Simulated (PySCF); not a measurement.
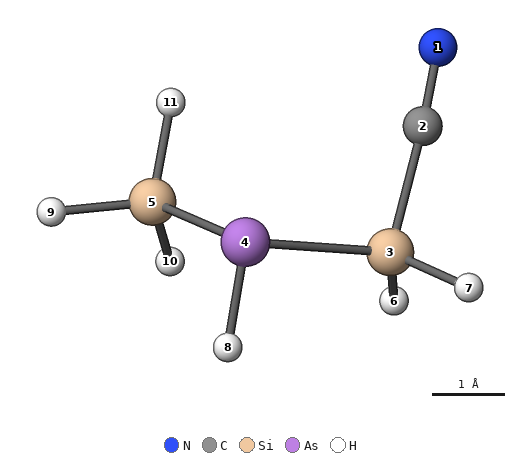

The structure as given in the input (ball-and-stick view, seen at a tilt; atoms are numbered from 1 in the order of the input). Bond lengths as drawn: As–H 1.51 Å, As–Si 2.32 to 2.33 Å, C–N 1.15 Å, C–Si 1.87 Å and H–Si 1.47 Å.

**CH6AsNSi2: excited-state calculation**

The run: excited-state calculation of CH6AsNSi2, SMILES N#C[SiH2][AsH][SiH3]. Method and program: TDDFT wB97X-D/def2-SVPD, vertical, gas phase, core orbitals frozen in the response (PySCF 2.14.0).

The geometry comes from this level: GFN2-xTB. It belongs to a series of runs on one base structure; here: wB97X-D/def2-SVPD; 6 states; grid level 4; guess sap.

**Input**
```
{"job": {"kind": "uv", "xc": "wB97X-D", "basis": "def2-SVPD", "nstates": 6, "ntriplets": 2, "tda": false, "grid": 4, "scf": {"guess": "sap"}}, "charge": 0, "multiplicity": 1}
N     -2.035166     2.491656     0.058696
C     -1.879393     1.356721     0.027731
Si    -1.523355    -0.475573    -0.081655
As     0.386937    -0.634708    -1.395224
Si     1.896470     0.183228     0.181714
H     -1.459989    -0.913079     1.322913
H     -2.721520    -1.058713    -0.705684
H      0.604781    -2.073358    -0.994122
H      3.266784    -0.087680    -0.270519
H      1.747857    -0.418290     1.515549
H      1.722018     1.632466     0.314638
```

The first line tells a small driver script what to run in PySCF; the rest is the geometry in Å.

Command:
```bash
OMP_NUM_THREADS=1 python <driver script> task.json out
```

**Log**
```
final grid: 238760 points
cycle   1  E = -2910.1567939241  dE = -2.541e-01  |g| = 1.663e+00  |ddm| = 4.473e+00
cycle   2  E = -2909.5994585681  dE =  5.573e-01  |g| = 2.302e+00  |ddm| = 4.245e+00
cycle   3  E = -2910.8009776557  dE = -1.202e+00  |g| = 3.004e-01  |ddm| = 2.699e+00
cycle   4  E = -2910.8186759865  dE = -1.770e-02  |g| = 1.134e-01  |ddm| = 4.496e-01
cycle   5  E = -2910.8210805504  dE = -2.405e-03  |g| = 1.746e-02  |ddm| = 1.586e-01
cycle   6  E = -2910.8211521795  dE = -7.163e-05  |g| = 5.237e-03  |ddm| = 3.714e-02
cycle   7  E = -2910.8211638731  dE = -1.169e-05  |g| = 1.387e-03  |ddm| = 1.494e-02
cycle   8  E = -2910.8211652590  dE = -1.386e-06  |g| = 2.650e-04  |ddm| = 5.726e-03
cycle   9  E = -2910.8211653259  dE = -6.681e-08  |g| = 9.577e-05  |ddm| = 1.276e-03
cycle  10  E = -2910.8211653320  dE = -6.173e-09  |g| = 2.412e-05  |ddm| = 3.792e-04
cycle  11  E = -2910.8211653324  dE = -3.411e-10  |g| = 1.220e-05  |ddm| = 1.101e-04
converged SCF energy = -2910.8211653324

Static polarisability (au): isotropic 102.509, principal 88.074 103.366 116.086

Singlet excitations
state   eV       nm        f      main configurations
  1   6.0632    204.5   0.05664   H->L 0.56, H->L+1 0.21, H->L+2 0.15
  2   6.2837    197.3   0.02718   H->L+2 0.48, H->L 0.35, H->L+1 0.11
  3   6.5154    190.3   0.03646   H->L+1 0.54, H->L+2 0.23
  4   6.7274    184.3   0.09139   H->L+3 0.80
  5   6.9095    179.4   0.01262   H->L+4 0.82
  6   7.1395    173.7   0.00096   H-1->L+1 0.14, H-1->L+2 0.13, H-3->L 0.12

Triplet excitations (Tamm-Dancoff, eV): 5.4183 5.6998
```

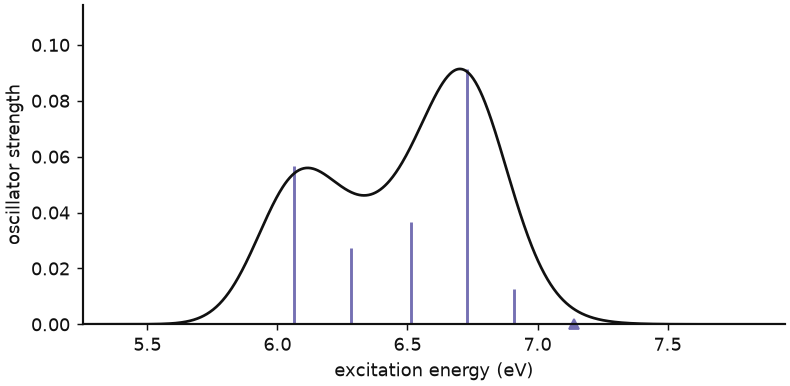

Computed excitations as sticks (degenerate states added up, dark ones marked on the axis), with a Gaussian envelope of 0.35 eV full width at half maximum, scaled to the tallest. Of the 6 states the lowest lies at 6.06 eV (f = 0.057); the strongest line is at 6.73 eV, or 184 nm (f = 0.091).

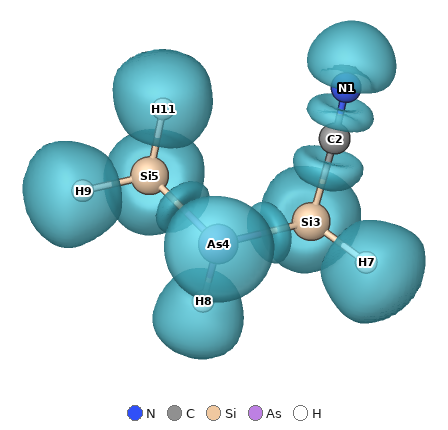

Isosurface of the ELF at 0.8 (cyan), seen face on. Only the valence region is drawn (cores and ρ < 0.01 e/Å³ removed). Along the contacts the grid gives the following. C–N (1.15 Å): the ELF peaks at about 0.90 between the atoms; a double or triple bond. C–Si (1.87 Å): the ELF peaks at about 1 between the atoms, which marks a shared electron pair.

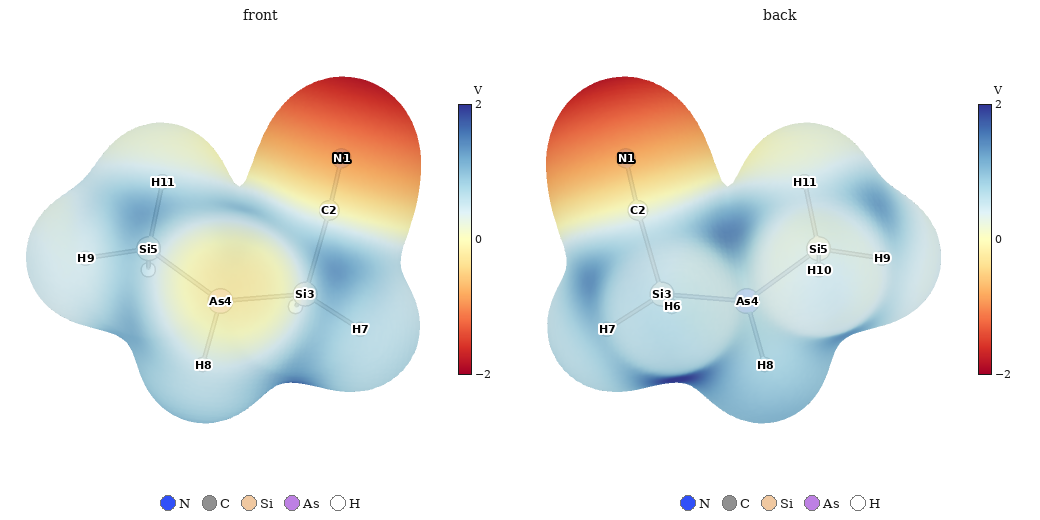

The electrostatic potential painted on the density surface at 0.002 e/bohr³, seen face on and from behind; red is negative and blue positive. Its dipole moment is 4.00 D.

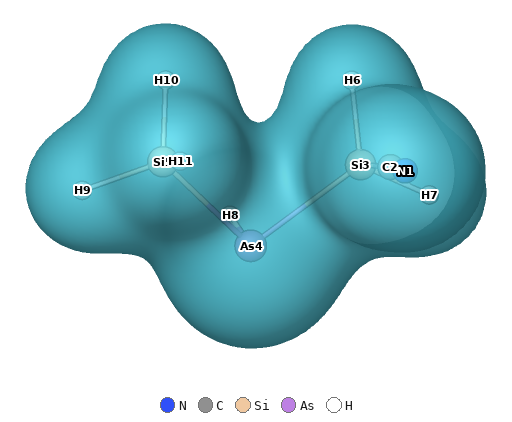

Isosurface of the total electron density at 0.05 e/Å³ (cyan), seen from the side. At this value the surface is in one piece. On the grid the lowest density along these lines, outside the cores, is 3.4 e/Å³ (C–N, 1.15 Å), 0.71 e/Å³ (C–Si, 1.87 Å), 0.63 e/Å³ (Si–As, 2.32 Å) and 0.79 e/Å³ (Si–H, 1.47 Å).

**Summary**

- outcome: converged
- total energy: −2910.821165 hartree
- HOMO: −9.65 eV
- LUMO: 0.77 eV
- dipole moment: 4.00 D
- mean polarisability: 102.51 a.u.
- lowest singlet excitation: 6.06 eV
- hardware: 1 CPU thread, shared host
- wall time: 35 s
- peak memory: 0.79 GiB

Settings chosen away from the usual ones: wB97X-D/def2-SVPD; 6 states; grid level 4; guess sap. Spin–orbit coupling is left out, which matters for the heavy atoms.

Hardware used: one thread of Arm Neoverse V2. The machine was shared with other jobs.
